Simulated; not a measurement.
# Lithium, beta-Sn type under revPBE: ground state and equation of state, part 2 of 2

What does revPBE give for lithium in the beta-Sn type structure? We relax it, solve it on a dense k-mesh, then scale the cell to 7 volumes from 88 to 112 % of the relaxed one and try a fit of the equation of state. Spin polarisation is left out. The k-meshes are 12×12×8 for the relaxation; 22×22×10 for the dense run; 15×15×7 for the volumes.

DFT, revPBE, plane waves (420 eV) with PAW, scalar-relativistic. Earlier steps stand in the parts before.

## 3. The energy on a finer k-mesh

The input, input.yaml:

```yaml
crystal:
  lattice:
    - [-2.0841350975, 1.7176546221, 1.5340528328]
    - [1.7176546221, -2.0841350975, 1.5340528328]
    - [3.8909634651, 3.8909634651, -2.2052624947]
  atoms:
    - { symbol: Li, position: [0.9570948851, 0.0429051149, 0.0] }
    - { symbol: Li, position: [0.7929051149, 0.2070948851, 0.5] }
hamiltonian:
  xc: revpbe
  pseudopotentials:
    kind: paw
    paw:
      Li: "pseudopotentials/Li.paw"
basis:
  ecutwfc: 420
  fft_grid_basis: typed
kpoints:
  mp_grid: { grid: [22, 22, 10], shift: [0, 0, 0] }
magnetization:
  spin_polarized: false
scf:
  occupations: { method: fermi_dirac, width: 0.1 }
output:
  write_density: true
  write_potential: true
  elf: true
  volumetric_format: npy
```

Started as:

```
> dft run input.yaml --threads 2 --pin off --max-ram 5120MiB --backend cpu --events-out ev --progress --plain --runs-dir out
```

The program printed, cut to the lines that bear on the results:

```text
Warning: RAYON_NUM_THREADS=2 ignored (pool sized by the plan → 2); use --threads N
[...]
Pseudopotentials: kind: paw
Pseudopotential: Li, paw, valence charge 3, recommended cutoff 420 eV (normal), <dir>
Functional definition: revPBE
[...]
Crystal: 2 atoms, lattice volume = 42.313 Å³
Basis set: ecut = 420 eV, 833 PW (Γ)
Bands: 7, of which v1, the nominal top of the filled ones, is band 3 counted from 1 (2 counted from 0)
Symmetry: 4 space group operations
Space group: C2/c (ITA 15), of the structure as read, at distance tolerance 3.5e-5 Å
k-points: 1278 of 4840
[...]
SCF iter   1: F=—  HF=-410.536688 eV  |F-HF|=—  |Δ(HF+E_count)|=         —  Δρ=1.15e-3  dr2=2.03e-4  ethr=1.77e-3  ⟨swp⟩=4.0  Hψ=60778  notcnv=0
[...]
SCF iter   6: F=-410.536236 eV  HF=-410.536236 eV  |F-HF|=1.14e-13  |Δ(HF+E_count)|=  4.80e-11  Δρ=7.37e-9  dr2=1.38e-14  ethr=1.00e-12  ⟨swp⟩=1.0  Hψ=23111  notcnv=0
[...]
SCF converged after 6 iterations
Free energy (F): -410.536236 eV
[...]
E sigma→0 (E₀):  -410.520316 eV
Entropy (-TS):   -0.031841 eV (-15.920 meV/atom)
Fermi energy:    0.956333 eV
[...]
--- Band table (eV; the first three rows and the last of 1278) ---
  k-point 0: bands = ["-45.7662", "-45.7513", "-2.5770", "0.9884", "3.7568", "13.1193", "13.1832"]
[...]
```

Wall time 5.7 s (2 threads of Intel Xeon 6975P-C (Granite Rapids), shared host); peak memory 0.81 GiB.

Axes a, b and c in the maps are those of this run's conventional cell (a, b, c = 3.112, 5.377, 5.059 Å).

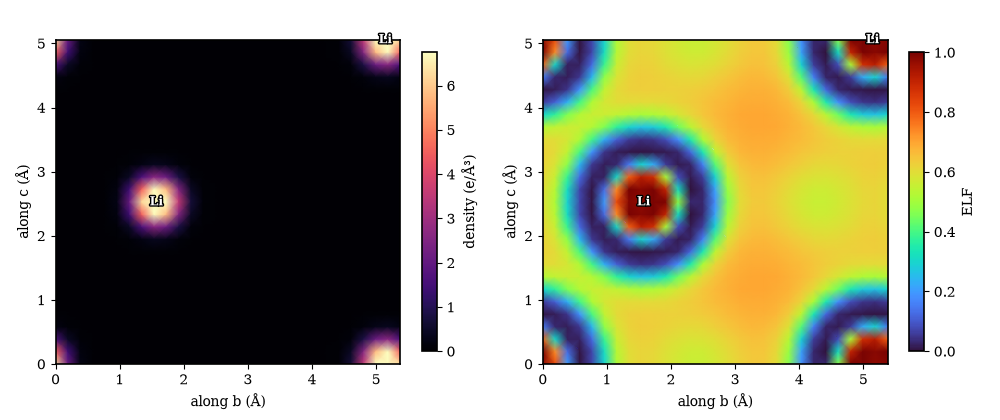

Density (left) and ELF (right) in a lattice plane of the grid's cell (edges 5.38 and 5.06 Å, at 0.000 of the third edge), which holds Li. Only atoms in the plane are labelled; the density scale stops at 6.75 e/Å³. Both are smooth fields of the valence electrons: close to the nuclei they are not physical.

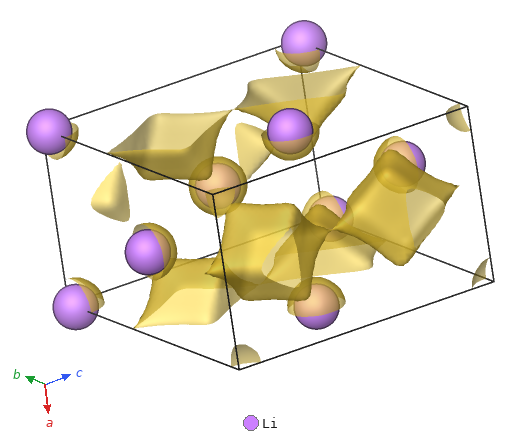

Surface of ELF = 0.64, drawn in one cell.

Outside the cores ELF peaks at 0.70 between the atoms, 2.1 Å from Li.

## 4. The cell scaled to 88 % of its volume

The input, input.yaml:

```yaml
crystal:
  lattice:
    - [-1.9971932582, 1.6460008928, 1.470058241]
    - [1.6460008928, -1.9971932582, 1.470058241]
    - [3.7286479219, 3.7286479219, -2.1132677014]
  atoms:
    - { symbol: Li, position: [0.9570948851, 0.0429051149, 0.0] }
    - { symbol: Li, position: [0.7929051149, 0.2070948851, 0.5] }
hamiltonian:
  xc: revpbe
  pseudopotentials:
    kind: paw
    paw:
      Li: "pseudopotentials/Li.paw"
basis:
  ecutwfc: 420
  fft_grid_basis: typed
kpoints:
  mp_grid: { grid: [15, 15, 7], shift: [0, 0, 0] }
magnetization:
  spin_polarized: false
scf:
  occupations: { method: fermi_dirac, width: 0.1 }
  lower_state_search: "off"
output:
  stress: true
```

Started as:

```
> dft run input.yaml --threads 2 --pin off --max-ram 5120MiB --backend cpu --events-out ev --progress --plain --runs-dir out
```

The program printed, cut to the lines that bear on the results:

```text
Warning: RAYON_NUM_THREADS=2 ignored (pool sized by the plan → 2); use --threads N
[...]
[... 3 set-up lines as earlier in the session ...]
[...]
Crystal: 2 atoms, lattice volume = 37.235 Å³
Basis set: ecut = 420 eV, 709 PW (Γ)
Bands: 7, of which v1, the nominal top of the filled ones, is band 3 counted from 1 (2 counted from 0)
[... 1 set-up line as earlier in the session ...]
Space group: C2/c (ITA 15), of the structure as read, at distance tolerance 3.3e-5 Å
k-points: 424 of 1575
[...]
SCF iter   1: F=—  HF=-410.506379 eV  |F-HF|=—  |Δ(HF+E_count)|=         —  Δρ=1.28e-3  dr2=2.18e-4  ethr=1.77e-3  ⟨swp⟩=4.0  Hψ=20260  notcnv=0
[...]
SCF iter   6: F=-410.505926 eV  HF=-410.505926 eV  |F-HF|=1.14e-13  |Δ(HF+E_count)|=  2.54e-11  Δρ=8.14e-9  dr2=2.22e-14  ethr=1.00e-12  ⟨swp⟩=1.0  Hψ=7587  notcnv=0
[...]
SCF converged after 6 iterations
Free energy (F): -410.505926 eV
[...]
E sigma→0 (E₀):  -410.489795 eV
Entropy (-TS):   -0.032264 eV (-16.132 meV/atom)
Fermi energy:    1.370859 eV
[...]
--- Stress (GPa, compression-positive) ---
        2.071122       0.110771       0.002760
        0.110771       2.071122       0.002760
        0.002760       0.002760       1.960665
  P = ⅓ Tr σ = 2.0343 GPa (20.343 kbar)
```

It took 1.9 s on 2 threads of Intel Xeon 6975P-C (Granite Rapids), shared host; peak memory 0.54 GiB.

## 5. The cell scaled to 92 % of its volume

Edit input.yaml of step 4 so:

```diff
@@ -2,5 +2,5 @@
   lattice:
-    - [-1.9971932582, 1.6460008928, 1.470058241]
-    - [1.6460008928, -1.9971932582, 1.470058241]
-    - [3.7286479219, 3.7286479219, -2.1132677014]
+    - [-2.0270065081, 1.6705716928, 1.492002644]
+    - [1.6705716928, -2.0270065081, 1.492002644]
+    - [3.7843075894, 3.7843075894, -2.1448136612]
   atoms:
```

Started as:

```
> dft run input.yaml --threads 2 --pin off --max-ram 5120MiB --backend cpu --events-out ev --progress --plain --runs-dir out
```

The program printed, cut to the lines that bear on the results:

```text
Warning: RAYON_NUM_THREADS=2 ignored (pool sized by the plan → 2); use --threads N
[...]
[... 3 set-up lines as earlier in the session ...]
[...]
Crystal: 2 atoms, lattice volume = 38.928 Å³
Basis set: ecut = 420 eV, 749 PW (Γ)
Bands: 7, of which v1, the nominal top of the filled ones, is band 3 counted from 1 (2 counted from 0)
[... 1 set-up line as earlier in the session ...]
Space group: C2/c (ITA 15), of the structure as read, at distance tolerance 3.4e-5 Å
k-points: 424 of 1575
[...]
SCF iter   1: F=—  HF=-410.523503 eV  |F-HF|=—  |Δ(HF+E_count)|=         —  Δρ=1.22e-3  dr2=2.11e-4  ethr=1.77e-3  ⟨swp⟩=4.0  Hψ=20280  notcnv=0
[...]
SCF iter   6: F=-410.523055 eV  HF=-410.523055 eV  |F-HF|=5.68e-14  |Δ(HF+E_count)|=  2.85e-11  Δρ=7.63e-9  dr2=1.88e-14  ethr=1.00e-12  ⟨swp⟩=1.0  Hψ=7628  notcnv=0
[...]
SCF converged after 6 iterations
Free energy (F): -410.523055 eV
[...]
E sigma→0 (E₀):  -410.506741 eV
Entropy (-TS):   -0.032630 eV (-16.315 meV/atom)
Fermi energy:    1.218821 eV
[...]
--- Stress (GPa, compression-positive) ---
        1.264385       0.100173       0.000084
        0.100173       1.264385       0.000084
        0.000084       0.000084       1.165927
  P = ⅓ Tr σ = 1.2316 GPa (12.316 kbar)
```

Wall time 1.7 s (2 threads of Intel Xeon 6975P-C (Granite Rapids), shared host); peak memory 0.55 GiB.

## 6. The cell scaled to 96 % of its volume

Edit input.yaml of step 5 so:

```diff
@@ -2,5 +2,5 @@
   lattice:
-    - [-2.0270065081, 1.6705716928, 1.492002644]
-    - [1.6705716928, -2.0270065081, 1.492002644]
-    - [3.7843075894, 3.7843075894, -2.1448136612]
+    - [-2.0559676568, 1.6944402274, 1.5133198476]
+    - [1.6944402274, -2.0559676568, 1.5133198476]
+    - [3.8383764313, 3.8383764313, -2.1754579966]
   atoms:
@@ -26 +26,5 @@
   stress: true
+  write_density: true
+  write_potential: true
+  elf: true
+  volumetric_format: npy
```

Started as:

```
> dft run input.yaml --threads 2 --pin off --max-ram 5120MiB --backend cpu --events-out ev --progress --plain --runs-dir out
```

The program printed, cut to the lines that bear on the results:

```text
Warning: RAYON_NUM_THREADS=2 ignored (pool sized by the plan → 2); use --threads N
[...]
[... 3 set-up lines as earlier in the session ...]
[...]
Crystal: 2 atoms, lattice volume = 40.620 Å³
Basis set: ecut = 420 eV, 785 PW (Γ)
Bands: 7, of which v1, the nominal top of the filled ones, is band 3 counted from 1 (2 counted from 0)
[... 2 set-up lines as earlier in the session ...]
k-points: 424 of 1575
[...]
SCF iter   1: F=—  HF=-410.532865 eV  |F-HF|=—  |Δ(HF+E_count)|=         —  Δρ=1.18e-3  dr2=2.03e-4  ethr=1.77e-3  ⟨swp⟩=4.0  Hψ=20146  notcnv=0
[...]
SCF iter   6: F=-410.532416 eV  HF=-410.532416 eV  |F-HF|=1.14e-13  |Δ(HF+E_count)|=  3.55e-11  Δρ=6.44e-9  dr2=7.72e-15  ethr=1.00e-12  ⟨swp⟩=3.0  Hψ=9991  notcnv=0
[...]
SCF converged after 6 iterations
Free energy (F): -410.532416 eV
[...]
E sigma→0 (E₀):  -410.515924 eV
Entropy (-TS):   -0.032985 eV (-16.493 meV/atom)
Fermi energy:    1.078714 eV
[...]
--- Stress (GPa, compression-positive) ---
        0.589932       0.090792      -0.001944
        0.090792       0.589932      -0.001944
       -0.001944      -0.001944       0.501507
  P = ⅓ Tr σ = 0.5605 GPa (5.605 kbar)
--- Band table (eV; the first three rows and the last of 424) ---
  k-point 0: bands = ["-45.5667", "-45.5491", "-2.5027", "1.1021", "4.0160", "13.5999", "13.6655"]
[...]
```

Wall time 2.1 s (2 threads of Intel Xeon 6975P-C (Granite Rapids), shared host); peak memory 0.57 GiB.

## 7. The cell scaled to 100 % of its volume

Edit input.yaml of step 6 so:

```diff
@@ -2,5 +2,5 @@
   lattice:
-    - [-2.0559676568, 1.6944402274, 1.5133198476]
-    - [1.6944402274, -2.0559676568, 1.5133198476]
-    - [3.8383764313, 3.8383764313, -2.1754579966]
+    - [-2.0841350975, 1.7176546221, 1.5340528328]
+    - [1.7176546221, -2.0841350975, 1.5340528328]
+    - [3.8909634651, 3.8909634651, -2.2052624947]
   atoms:
@@ -26,5 +26 @@
   stress: true
-  write_density: true
-  write_potential: true
-  elf: true
-  volumetric_format: npy
```

Started as:

```
> dft run input.yaml --threads 2 --pin off --max-ram 5120MiB --backend cpu --events-out ev --progress --plain --runs-dir out
```

The program printed, cut to the lines that bear on the results:

```text
Warning: RAYON_NUM_THREADS=2 ignored (pool sized by the plan → 2); use --threads N
[...]
[... 3 set-up lines as earlier in the session ...]
[...]
Crystal: 2 atoms, lattice volume = 42.313 Å³
Basis set: ecut = 420 eV, 833 PW (Γ)
Bands: 7, of which v1, the nominal top of the filled ones, is band 3 counted from 1 (2 counted from 0)
[... 2 set-up lines as earlier in the session ...]
k-points: 424 of 1575
[...]
SCF iter   1: F=—  HF=-410.535730 eV  |F-HF|=—  |Δ(HF+E_count)|=         —  Δρ=1.15e-3  dr2=2.02e-4  ethr=1.77e-3  ⟨swp⟩=4.0  Hψ=20157  notcnv=0
[...]
SCF iter   6: F=-410.535277 eV  HF=-410.535277 eV  |F-HF|=1.14e-13  |Δ(HF+E_count)|=  4.89e-11  Δρ=7.38e-9  dr2=1.31e-14  ethr=1.00e-12  ⟨swp⟩=1.0  Hψ=7667  notcnv=0
[...]
SCF converged after 6 iterations
Free energy (F): -410.535277 eV
[...]
E sigma→0 (E₀):  -410.518611 eV
Entropy (-TS):   -0.033333 eV (-16.666 meV/atom)
Fermi energy:    0.949176 eV
[...]
--- Stress (GPa, compression-positive) ---
        0.024041       0.082507      -0.003526
        0.082507       0.024041      -0.003526
       -0.003526      -0.003526      -0.055716
  P = ⅓ Tr σ = -0.0025 GPa (-0.025 kbar)
```

It took 1.8 s on 2 threads of Intel Xeon 6975P-C (Granite Rapids), shared host; peak memory 0.56 GiB.

## 8. The cell scaled to 104 % of its volume

Edit input.yaml of step 7 so:

```diff
@@ -2,5 +2,5 @@
   lattice:
-    - [-2.0841350975, 1.7176546221, 1.5340528328]
-    - [1.7176546221, -2.0841350975, 1.5340528328]
-    - [3.8909634651, 3.8909634651, -2.2052624947]
+    - [-2.1115610728, 1.7402579329, 1.5542400535]
+    - [1.7402579329, -2.1115610728, 1.5542400535]
+    - [3.9421662246, 3.9421662246, -2.2342824344]
   atoms:
```

Started as:

```
> dft run input.yaml --threads 2 --pin off --max-ram 5120MiB --backend cpu --events-out ev --progress --plain --runs-dir out
```

The program printed, cut to the lines that bear on the results:

```text
Warning: RAYON_NUM_THREADS=2 ignored (pool sized by the plan → 2); use --threads N
[...]
[... 3 set-up lines as earlier in the session ...]
[...]
Crystal: 2 atoms, lattice volume = 44.005 Å³
Basis set: ecut = 420 eV, 845 PW (Γ)
Bands: 7, of which v1, the nominal top of the filled ones, is band 3 counted from 1 (2 counted from 0)
[... 2 set-up lines as earlier in the session ...]
k-points: 424 of 1575
[...]
SCF iter   1: F=—  HF=-410.533139 eV  |F-HF|=—  |Δ(HF+E_count)|=         —  Δρ=1.11e-3  dr2=2.05e-4  ethr=1.77e-3  ⟨swp⟩=4.0  Hψ=20226  notcnv=0
[...]
SCF iter   6: F=-410.532671 eV  HF=-410.532671 eV  |F-HF|=1.71e-13  |Δ(HF+E_count)|=  2.27e-11  Δρ=2.00e-8  dr2=1.42e-13  ethr=1.73e-12  ⟨swp⟩=1.0  Hψ=7678  notcnv=0
[...]
SCF converged after 6 iterations
Free energy (F): -410.532671 eV
[...]
E sigma→0 (E₀):  -410.515834 eV
Entropy (-TS):   -0.033674 eV (-16.837 meV/atom)
Fermi energy:    0.829035 eV
[...]
--- Stress (GPa, compression-positive) ---
       -0.451888       0.075472      -0.004553
        0.075472      -0.451888      -0.004553
       -0.004553      -0.004553      -0.524548
  P = ⅓ Tr σ = -0.4761 GPa (-4.761 kbar)
```

Wall time 1.8 s (2 threads of Intel Xeon 6975P-C (Granite Rapids), shared host); peak memory 0.57 GiB.

## 9. The cell scaled to 108 % of its volume

Edit input.yaml of step 8 so:

```diff
@@ -2,5 +2,5 @@
   lattice:
-    - [-2.1115610728, 1.7402579329, 1.5542400535]
-    - [1.7402579329, -2.1115610728, 1.5542400535]
-    - [3.9421662246, 3.9421662246, -2.2342824344]
+    - [-2.1382925318, 1.7622888531, 1.573916067]
+    - [1.7622888531, -2.1382925318, 1.573916067]
+    - [3.9920723608, 3.9920723608, -2.2625674932]
   atoms:
```

Started as:

```
> dft run input.yaml --threads 2 --pin off --max-ram 5120MiB --backend cpu --events-out ev --progress --plain --runs-dir out
```

The program printed, cut to the lines that bear on the results:

```text
Warning: RAYON_NUM_THREADS=2 ignored (pool sized by the plan → 2); use --threads N
[...]
[... 3 set-up lines as earlier in the session ...]
[...]
Crystal: 2 atoms, lattice volume = 45.698 Å³
Basis set: ecut = 420 eV, 909 PW (Γ)
Bands: 7, of which v1, the nominal top of the filled ones, is band 3 counted from 1 (2 counted from 0)
[... 1 set-up line as earlier in the session ...]
Space group: C2/c (ITA 15), of the structure as read, at distance tolerance 3.6e-5 Å
k-points: 424 of 1575
[...]
SCF iter   1: F=—  HF=-410.525951 eV  |F-HF|=—  |Δ(HF+E_count)|=         —  Δρ=1.09e-3  dr2=2.14e-4  ethr=1.77e-3  ⟨swp⟩=4.0  Hψ=20255  notcnv=0
[...]
SCF iter   6: F=-410.525474 eV  HF=-410.525474 eV  |F-HF|=3.41e-13  |Δ(HF+E_count)|=  2.98e-11  Δρ=2.21e-8  dr2=2.49e-13  ethr=1.43e-12  ⟨swp⟩=1.0  Hψ=7659  notcnv=0
[...]
SCF converged after 6 iterations
Free energy (F): -410.525474 eV
[...]
E sigma→0 (E₀):  -410.508469 eV
Entropy (-TS):   -0.034011 eV (-17.005 meV/atom)
Fermi energy:    0.717302 eV
[...]
--- Stress (GPa, compression-positive) ---
       -0.853193       0.068941      -0.005481
        0.068941      -0.853193      -0.005481
       -0.005481      -0.005481      -0.919294
  P = ⅓ Tr σ = -0.8752 GPa (-8.752 kbar)
```

Run time: 1.8 s. Hardware: 2 threads of Intel Xeon 6975P-C (Granite Rapids), shared host; peak memory 0.57 GiB.

## 10. The cell scaled to 112 % of its volume

Edit input.yaml of step 9 so:

```diff
@@ -2,5 +2,5 @@
   lattice:
-    - [-2.1382925318, 1.7622888531, 1.573916067]
-    - [1.7622888531, -2.1382925318, 1.573916067]
-    - [3.9920723608, 3.9920723608, -2.2625674932]
+    - [-2.1643718402, 1.7837822989, 1.5931120573]
+    - [1.7837822989, -2.1643718402, 1.5931120573]
+    - [4.0407609686, 4.0407609686, -2.2901624993]
   atoms:
```

Started as:

```
> dft run input.yaml --threads 2 --pin off --max-ram 5120MiB --backend cpu --events-out ev --progress --plain --runs-dir out
```

The program printed, cut to the lines that bear on the results:

```text
Warning: RAYON_NUM_THREADS=2 ignored (pool sized by the plan → 2); use --threads N
[...]
[... 3 set-up lines as earlier in the session ...]
[...]
Crystal: 2 atoms, lattice volume = 47.390 Å³
Basis set: ecut = 420 eV, 941 PW (Γ)
Bands: 7, of which v1, the nominal top of the filled ones, is band 3 counted from 1 (2 counted from 0)
[... 2 set-up lines as earlier in the session ...]
k-points: 424 of 1575
[...]
SCF iter   1: F=—  HF=-410.514883 eV  |F-HF|=—  |Δ(HF+E_count)|=         —  Δρ=1.07e-3  dr2=2.26e-4  ethr=1.77e-3  ⟨swp⟩=4.0  Hψ=20356  notcnv=0
[...]
SCF iter   6: F=-410.514398 eV  HF=-410.514398 eV  |F-HF|=2.27e-13  |Δ(HF+E_count)|=  3.60e-11  Δρ=2.68e-8  dr2=4.18e-13  ethr=1.18e-12  ⟨swp⟩=1.0  Hψ=7658  notcnv=0
[...]
SCF converged after 6 iterations
Free energy (F): -410.514398 eV
[...]
E sigma→0 (E₀):  -410.497227 eV
Entropy (-TS):   -0.034343 eV (-17.172 meV/atom)
Fermi energy:    0.613117 eV
[...]
--- Stress (GPa, compression-positive) ---
       -1.192108       0.063086      -0.006197
        0.063086      -1.192108      -0.006197
       -0.006197      -0.006197      -1.252453
  P = ⅓ Tr σ = -1.2122 GPa (-12.122 kbar)
```

Run time: 2.3 s. Hardware: 2 threads of Intel Xeon 6975P-C (Granite Rapids), shared host; peak memory 0.58 GiB.

## 11. Fitting the volumes

All volumes keep the relaxed shape and fractional coordinates.

| V (Å³/atom) | E − E₀ (meV/atom) | P from the stress (GPa) | P from the fit (GPa) |
| --- | --- | --- | --- |
| 18.618 | 14.4 | 2.03 | 2.02 |
| 19.464 | 5.9 | 1.23 | 1.22 |
| 20.310 | 1.3 | 0.56 | 0.54 |
| 21.156 | 0.0 | 0.00 | -0.02 |
| 22.003 | 1.4 | -0.48 | -0.49 |
| 22.849 | 5.1 | -0.88 | -0.89 |
| 23.695 | 10.7 | -1.21 | -1.23 |

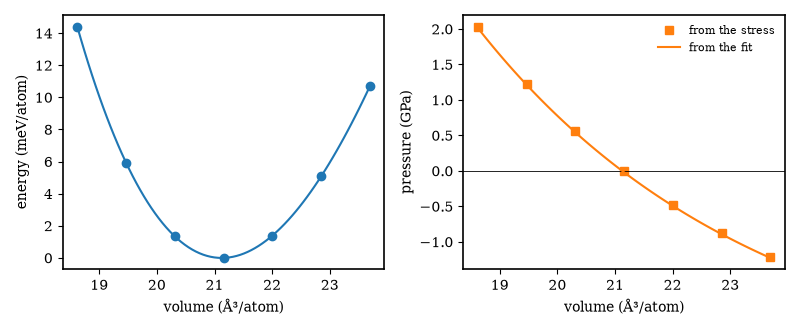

Energy and pressure against volume; the lines are the Birch-Murnaghan fit.

Fit (Birch-Murnaghan, third order): V₀ = 21.125 Å³/atom, B₀ = 13.0 GPa, B₀′ = 3.3, largest residual 0.01 meV/atom.

## 12. Summary of results

What follows sums up all 2 parts.

| quantity | value |
| --- | --- |
| space group (spins left aside) | C2/c (No. 15) |
| conventional cell | a = 3.112 Å, b = 5.377 Å, c = 5.059 Å, β = 90.23° |
| volume | 21.156 Å³/atom |
| shortest distance | 3.093 Å |
| gap on the mesh | none (levels filled in part) |
| relative to bcc | -2 meV/atom |
| highest ELF outside the cores | 0.70, 2.10 Å from the nearest atom |
| V₀, B₀, B₀′ | 21.125 Å³/atom, 13.0 GPa, 3.3 |

In words: From the guessed start the volume shrank by 6.8 % in 26 steps. The cell has left its prototype: it ends as hcp. What follows belongs to that structure, not to the type named at the start. The mesh has less symmetry than the lattice, which may have let the distortion in. Against the reference form of lithium (bcc, computed apart with the same settings) it stands 2 meV/atom lower, within what mesh and smearing can decide. Levels at the Fermi energy are filled in part, as in a metal. B₀ comes out at 13.0 GPa, a soft solid; letting shape and positions relax at each volume could only lower it.
